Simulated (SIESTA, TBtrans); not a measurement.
# Transport through 7 layers of MgO(001) between ordered FeCo, Co at both faces (100) leads (relaxed at zero bias, lead layers held), part 3 of 5

A study of how the conductance of 7 layers of MgO(001) between ordered FeCo, Co at both faces (100) leads (relaxed at zero bias, lead layers held) changes with the level of theory. The current runs along the third cell vector; the first and last atoms are layers of the leads.

SIESTA 5.4.2 and TBtrans 5.4.2; PBE, numerical atomic orbitals (DZP), PseudoDojo norm-conserving files converted to PSML; other levels are named step by step (the session's first sound run).

So far. Step 2 (Relaxation with the leads held): The path lists 8 of the run's 9 geometries; the energy of the last one is missing from the table. From the first geometry to the last the energy changes by -0.374 eV. Step 3 (The electrode): SIESTA lists orbital radii in bohr. The longest on the lead's atoms, 6.58 bohr, is 3.48 Å, so two such orbitals overlap up to 6.96 Å; the nearest atoms of layers two apart are 10.20 Å apart.

### Step 4. The junction at zero bias, case PBE, DZP, periodic

This step: PBE, numerical atomic orbitals (DZP), PseudoDojo norm-conserving files converted to PSML; periodic run of the junction (SIESTA 5.4.2).

System of this step: 7 layers of MgO(001) between ordered FeCo, Co at both faces (100) leads as built, then relaxed. The cell holds 31 atoms: 8 Fe, 9 Co, 7 O and 7 Mg. Cell: a = 2.857 Å, b = 2.857 Å, c = 39.936 Å, α = 90.0°, β = 90.0°, γ = 90.0°. Regions: left electrode layer, 6 atoms (3 Fe and 3 Co); scattering region, 19 atoms (2 Fe, 3 Co, 7 O and 7 Mg); right electrode layer, 6 atoms (3 Fe and 3 Co). The structure's axis is c.

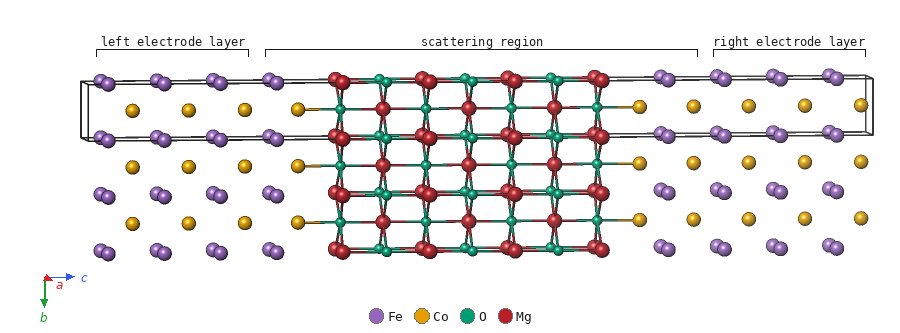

The cell of this step (iron purple, cobalt orange, oxygen teal, magnesium red). 1×3×1 cells are drawn. Some periodic images of atoms are drawn too.

The junction runs as a periodic cell, and its Hamiltonian is saved for the transmission.

DEV.fdf reads:

```
SystemLabel DEV
NumberOfAtoms 31
NumberOfSpecies 4
%block ChemicalSpeciesLabel
  1 26 Fe
  2 27 Co
  3 8 O
  4 12 Mg
%endblock ChemicalSpeciesLabel
LatticeConstant 1.0 Ang
%block LatticeVectors
  2.857000 0.000000 0.000000
  0.000000 2.857000 0.000000
  0.000000 0.000000 39.936000
%endblock LatticeVectors
AtomicCoordinatesFormat Ang
%block AtomicCoordinatesAndAtomicSpecies
  0.000000 0.000000 0.714250 1
  1.428500 1.428500 2.142750 2
  0.000000 0.000000 3.571250 1
  1.428500 1.428500 4.999750 2
  0.000000 0.000000 6.428250 1
  1.428500 1.428500 7.856750 2
  0.000000 0.000000 9.295599 1
  1.428500 1.428500 10.561417 2
  1.428500 1.428500 12.722899 3
  -0.000000 0.000000 12.652358 4
  0.000000 -0.000000 14.888451 3
  1.428500 1.428500 14.891637 4
  1.428500 1.428500 17.078121 3
  0.000000 -0.000000 17.078994 4
  0.000000 0.000000 19.255003 3
  1.428500 1.428500 19.258638 4
  1.428500 1.428500 21.428902 3
  -0.000000 0.000000 21.424748 4
  0.000000 -0.000000 23.619320 3
  1.428500 1.428500 23.617301 4
  1.428500 1.428500 25.788060 3
  -0.000000 0.000000 25.849126 4
  1.428500 1.428500 27.958531 2
  -0.000000 0.000000 29.220850 1
  1.428500 1.428500 30.700081 2
  0.000000 0.000000 32.079250 1
  1.428500 1.428500 33.507750 2
  0.000000 0.000000 34.936250 1
  1.428500 1.428500 36.364750 2
  0.000000 0.000000 37.793250 1
  1.428500 1.428500 39.221750 2
%endblock AtomicCoordinatesAndAtomicSpecies
%block DM.InitSpin
  1 2.60
  2 1.80
  3 2.60
  4 1.80
  5 2.60
  6 1.80
  7 2.60
  8 1.80
  23 1.80
  24 2.60
  25 1.80
  26 2.60
  27 1.80
  28 2.60
  29 1.80
  30 2.60
  31 1.80
%endblock DM.InitSpin
XC.Functional GGA
XC.Authors PBE
PAO.BasisSize DZP
PAO.EnergyShift 0.01 Ry
PAO.SplitNorm 0.15
Mesh.Cutoff 300 Ry
ElectronicTemperature 300 K
Spin polarized
MaxSCFIterations 200
SCF.MustConverge true
SCF.DM.Tolerance 0.0001
SCF.H.Tolerance 0.001 eV
SCF.Mixer.Method Pulay
SCF.Mixer.Weight 0.05
SCF.Mixer.History 10
WriteMullikenPop 1
%block kgrid.MonkhorstPack
  10 0 0 0.0
  0 10 0 0.0
  0 0 2 0.0
%endblock kgrid.MonkhorstPack
%block TS.Elecs
  Left
  Right
%endblock TS.Elecs
%block TS.Elec.Left
  HS ELEC.TSHS
  DM-init bulk
  chemical-potential Left
  semi-inf-direction -A3
  electrode-position 1
  bulk true
  Eta 0.0001 eV
  Out-of-core false
  tbt.Out-of-core false
%endblock TS.Elec.Left
%block TS.Elec.Right
  HS ELEC.TSHS
  DM-init bulk
  chemical-potential Right
  semi-inf-direction +A3
  electrode-position end -1
  bulk true
  Eta 0.0001 eV
  Out-of-core false
  tbt.Out-of-core false
%endblock TS.Elec.Right
%block TS.ChemPots
  Left
  Right
%endblock TS.ChemPots
%block TS.ChemPot.Left
  mu V/2
  contour.eq
    begin
      C-Left
      T-Left
    end
%endblock TS.ChemPot.Left
%block TS.Contour.C-Left
  part circle
  from -120.0 eV + V/2 to -10 kT + V/2
  points 40
  method g-legendre
%endblock TS.Contour.C-Left
%block TS.Contour.T-Left
  part tail
  from prev to inf
  points 10
  method g-fermi
%endblock TS.Contour.T-Left
%block TS.ChemPot.Right
  mu -V/2
  contour.eq
    begin
      C-Right
      T-Right
    end
%endblock TS.ChemPot.Right
%block TS.Contour.C-Right
  part circle
  from -120.0 eV - V/2 to -10 kT - V/2
  points 40
  method g-legendre
%endblock TS.Contour.C-Right
%block TS.Contour.T-Right
  part tail
  from prev to inf
  points 10
  method g-fermi
%endblock TS.Contour.T-Right
TS.Elecs.Neglect.Principal true
TS.Contours.Eq.Pole 2.5 eV
%block TS.Contours.nEq
  neq
%endblock TS.Contours.nEq
%block TS.Contour.nEq.neq
  part line
  from -|V|/2 - 5 kT to |V|/2 + 5 kT
  delta 0.02 eV
  method mid-rule
%endblock TS.Contour.nEq.neq
Diag.ParallelOverK true
SaveElectrostaticPotential true
DM.UseSaveDM true
SolutionMethod diagon
TS.HS.Save true
```

The run is started by

```
$ OMP_NUM_THREADS=1 mpirun -n 4 siesta DEV.fdf > periodic.scf0.out
```

What it wrote:

```text
[set-up: chosen lines alone; mixer, timer, moment and ruler lines and repeats of a warning are left out throughout]
                           *  WELCOME TO SIESTA  *
reinit: Reading from file DEV.fdf
reinit: System Label: DEV
Semicore shell(s) with  8 electrons included in the valence for Fe
Semicore shell(s) with  8 electrons included in the valence for Co
Semicore shell(s) with  8 electrons included in the valence for Mg
# WARNING: This information might be incomplete!
siesta: System type = bulk
initatomlists: Number of atoms, orbitals, and projectors:     31   477   453
redata: Spin configuration                          = collinear
redata: Mesh Cutoff                                 =   300.0000 Ry
redata: Max. number of SCF Iter                     =      200
Total number of electrons:   393.000000
siesta: k-grid: Number of k-points = 116
Attempting to read DM from file... Failed...
InitMesh: MESH = 30 x 30 x 432 = 388800
InitMesh: Mesh cutoff (required, used) =   300.000   304.736 Ry
[...]
iscf     Eharris(eV)        E_KS(eV)     FreeEng(eV)     dDmax    Ef(eV) dHmax(eV)
   scf:    1   -78752.221289   -79088.672830   -79088.691127  0.644529 -1.774815 89.805355
   scf:    2   -40812.737419   -66877.333155   -66877.399630  0.961144 -3.565126**********
   scf:    3   -72682.821294   -78606.489970   -78606.535186  0.924063 -2.499724254.310584
   scf:    4   -77775.572611   -78496.307009   -78496.347752  0.414976 -2.597713260.310702
   scf:    5   -79250.618199   -79098.703418   -79098.722301  0.483000 -2.682789 84.209906
   scf:    6   -79190.292404   -79148.921257   -79148.933262  0.079137 -3.322228 73.058280
   scf:    7   -79208.447991   -79181.614476   -79181.624291  0.061876 -3.763656 55.658803
   scf:    8   -79229.999514   -79214.056640   -79214.073878  0.087839 -4.288055 18.921127
   scf:    9   -79163.094676   -79204.057945   -79204.080618  0.088142 -4.556743 35.440772
   scf:   10   -79209.170281   -79207.455092   -79207.478020  0.045162 -4.334368 35.787211
   scf:   11   -79206.648469   -79207.731376   -79207.757731  0.035967 -4.172409 38.050394
   scf:   12   -79226.748982   -79219.947851   -79219.969647  0.027769 -4.160320 15.500830
   scf:   13   -79223.118171   -79222.396127   -79222.413938  0.012352 -4.147945  2.885418
   scf:   14   -79222.388247   -79222.471260   -79222.488692  0.005030 -4.139110  1.690324
   scf:   15   -79222.442479   -79222.458721   -79222.476142  0.000798 -4.136942  2.249593
   scf:   16   -79222.237320   -79222.444303   -79222.460516  0.010778 -4.110812  2.686723
   scf:   17   -79222.250387   -79222.416861   -79222.432663  0.013502 -4.072595  4.739814
   scf:   18   -79222.672116   -79222.570350   -79222.585842  0.004241 -4.077301  2.413783
   scf:   19   -79222.646418   -79222.615909   -79222.631299  0.003710 -4.072601  1.128452
   scf:   20   -79222.628551   -79222.631749   -79222.647056  0.003701 -4.074892  0.467135
   scf:   21   -79222.641257   -79222.636971   -79222.652416  0.004657 -4.079445  0.671228
   scf:   22   -79222.647536   -79222.644255   -79222.659959  0.002201 -4.078576  0.112025
   scf:   23   -79222.648428   -79222.646377   -79222.662257  0.002012 -4.078049  0.129764
   scf:   24   -79222.647950   -79222.647247   -79222.663190  0.000926 -4.077646  0.073506
   scf:   25   -79222.648486   -79222.647899   -79222.663941  0.001182 -4.076698  0.091656
   scf:   26   -79222.649070   -79222.648489   -79222.664624  0.001176 -4.075561  0.037020
   scf:   27   -79222.648894   -79222.648689   -79222.664876  0.000738 -4.074856  0.016141
   scf:   28   -79222.648871   -79222.648778   -79222.664994  0.000500 -4.074291  0.017036
   scf:   29   -79222.649078   -79222.648907   -79222.665200  0.001586 -4.071935  0.006600
   scf:   30   -79222.648911   -79222.648910   -79222.665205  0.000108 -4.071577  0.005680
   scf:   31   -79222.648904   -79222.648907   -79222.665207  0.000068 -4.071530  0.004331
   scf:   32   -79222.648896   -79222.648902   -79222.665215  0.000231 -4.071219  0.002722
   scf:   33   -79222.648895   -79222.648898   -79222.665216  0.000062 -4.071228  0.002104
   scf:   34   -79222.648898   -79222.648898   -79222.665217  0.000028 -4.071210  0.001429
   scf:   35   -79222.648897   -79222.648897   -79222.665217  0.000014 -4.071197  0.001148
   scf:   36   -79222.648895   -79222.648896   -79222.665217  0.000023 -4.071196  0.001074
   scf:   37   -79222.648891   -79222.648893   -79222.665218  0.000032 -4.071167  0.000719
SCF Convergence by DM+H criterion
max |DM_out - DM_in|         :     0.0000318016
max |H_out - H_in|      (eV) :     0.0007191875
SCF cycle converged after 37 iterations
[...]
siesta: E_KS(eV) =           -79222.6489
[...]
Max    0.446567    constrained
[...]
siesta: Final energy (eV):
siesta:  Band Struct. =  -14178.708395
siesta:       Kinetic =   37818.578047
siesta:       Hartree =   83602.196422
siesta:         Edftu =       0.000000
siesta:       Eso     =       0.000000
siesta:    Ext. field =       0.000000
siesta:         Exch. =  -12416.649484
siesta:         Corr. =    -658.471801
siesta:     Bulk bias =       0.000000
siesta:   Exch.-corr. =  -13075.121285
siesta:  Ion-electron = -207273.606886
siesta:       Ion-ion =   19705.304809
siesta:       Ekinion =       0.000000
siesta: D3 dispersion =       0.000000
siesta:         Total =  -79222.648893
siesta:         Fermi =      -4.071167
siesta: Atomic forces (eV/Ang):
siesta:      1    0.000000   -0.000000    0.052743
siesta:      2   -0.000000    0.000000   -0.022266
siesta:      3   -0.000000   -0.000000    0.035081
siesta:      4   -0.000000   -0.000000   -0.020734
siesta:      5    0.000000    0.000000    0.220695
siesta:      6   -0.000000    0.000000   -0.446567
siesta:      7   -0.000000   -0.000000    0.051671
siesta:      8   -0.000000   -0.000000   -0.080754
siesta:      9   -0.000000    0.000000   -0.048283
siesta:     10   -0.000000   -0.000000    0.128206
siesta:     11    0.000000   -0.000000   -0.047287
siesta:     12   -0.000000   -0.000000    0.003186
siesta:     13    0.000000   -0.000000    0.001715
siesta:     14   -0.000000   -0.000000    0.018209
siesta:     15    0.000000   -0.000000    0.021198
siesta:     16   -0.000000   -0.000000   -0.159167
siesta:     17   -0.000000   -0.000000    0.029439
siesta:     18   -0.000000   -0.000000    0.219114
siesta:     19   -0.000000    0.000000    0.048669
siesta:     20   -0.000000   -0.000000   -0.095795
siesta:     21   -0.000000    0.000000   -0.000731
siesta:     22   -0.000000    0.000000    0.118358
siesta:     23   -0.000000   -0.000000    0.126790
siesta:     24   -0.000000   -0.000000   -0.017542
siesta:     25   -0.000000    0.000000    0.083698
siesta:     26    0.000000    0.000000   -0.019701
siesta:     27    0.000000   -0.000000    0.121120
siesta:     28   -0.000000   -0.000000   -0.020080
siesta:     29   -0.000000    0.000000    0.035269
siesta:     30    0.000000    0.000000   -0.005987
siesta:     31   -0.000000    0.000000    0.009794
siesta: ----------------------------------------
siesta:    Tot   -0.000000   -0.000000    0.340060
[...]
WARNING: BASIS_ENTHALPY and BASIS_HARRIS_ENTHALPY files are deprecated. They will be removed in future releases.
[...]
Mulliken Atomic Populations:
Atom #   charge [q] valence [e]      Sz [e]  Species
     1     0.006908   15.993092    2.919567  Fe
     2    -0.007382   17.007382    1.733300  Co
     3     0.006535   15.993465    2.911620  Fe
     4    -0.006239   17.006239    1.720267  Co
     5     0.005113   15.994887    2.910137  Fe
     6     0.027403   16.972597    1.662830  Co
     7    -0.103879   16.103879    2.802358  Fe
     8     0.108394   16.891606    1.653856  Co
     9    -0.915215    6.915215    0.024137  O
    10     0.885145    9.114855   -0.056708  Mg
    11    -1.002102    7.002102    0.000950  O
    12     1.002737    8.997263    0.003899  Mg
    13    -1.010850    7.010850    0.000031  O
    14     1.009031    8.990969   -0.000030  Mg
    15    -1.016123    7.016123    0.000010  O
    16     1.012749    8.987251    0.000037  Mg
    17    -1.012735    7.012735    0.000044  O
    18     1.009555    8.990445   -0.000022  Mg
    19    -1.002293    7.002293    0.001050  O
    20     1.002373    8.997627    0.003975  Mg
    21    -0.914747    6.914747    0.024751  O
    22     0.887508    9.112492   -0.055438  Mg
    23     0.108098   16.891902    1.670642  Co
    24    -0.095775   16.095775    2.817774  Fe
    25     0.026653   16.973347    1.666362  Co
    26    -0.010316   16.010316    2.891716  Fe
    27    -0.000492   17.000492    1.714606  Co
    28     0.006653   15.993347    2.912867  Fe
    29    -0.006355   17.006355    1.733145  Co
    30     0.006779   15.993221    2.918691  Fe
    31    -0.007132   17.007132    1.729848  Co
-------------------------------------------
 Total     0.000000               38.316273
[...]
Job completed
Job completed
```

Elapsed: 13 min, on 4 MPI ranks of Arm Neoverse V2, shared host; peak memory 1.3 GiB.

This step gave:

* free energy: -79222.6652 eV
* Fermi energy: -4.071 eV
* orbitals: 477

Mulliken moment by element, in μB:

```csv
element,atoms,mean,spread (r.m.s.),least,largest
Fe,8,2.89,0.04,2.80,2.92
Co,9,1.70,0.03,1.65,1.73
O,7,0.01,0.01,0.00,0.03
Mg,7,-0.01,0.03,-0.06,0.00
```

The atoms farthest from the mean of their element:

```csv
atom,"x, y, z (Å)",Mulliken moment (μB)
Fe7,"0.00, 0.00, 9.30",2.80
Fe24,"0.00, 0.00, 29.22",2.82
Co8,"1.43, 1.43, 10.56",1.65
Mg10,"0.00, 0.00, 12.65",-0.06
Mg22,"0.00, 0.00, 25.85",-0.06
Co6,"1.43, 1.43, 7.86",1.66
Co2,"1.43, 1.43, 2.14",1.73
Co29,"1.43, 1.43, 36.36",1.73
```

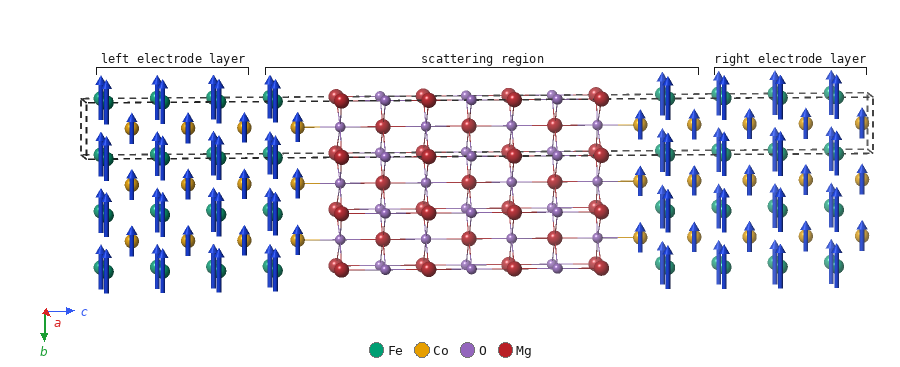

Mulliken moment as arrows, the longest 2.92 μB. Up and down stand for the sign. Arrows give size and sign along the axis of quantisation, drawn up and down the page. 1×3×1 cells are drawn. Some periodic images of atoms are drawn too.

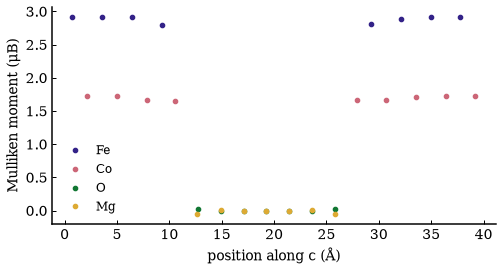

Mulliken moment along the cell.

This run is periodic; the leads' self-energies come in only at the next step.

[end of part 3 of 5]

[Logs are printed without paths, hosts, clocks, repeated set-up lines and the standing remarks that a program may print on its own settings, such as how far it seeks lower states.]

[Hosts, paths, dates, database ids (printed as entryN), source tags and the programs' standing remarks are cut or masked in the printed files.]

[The hand estimate by Mott's formula is printed only where it lies within 25 % of the full integral.]
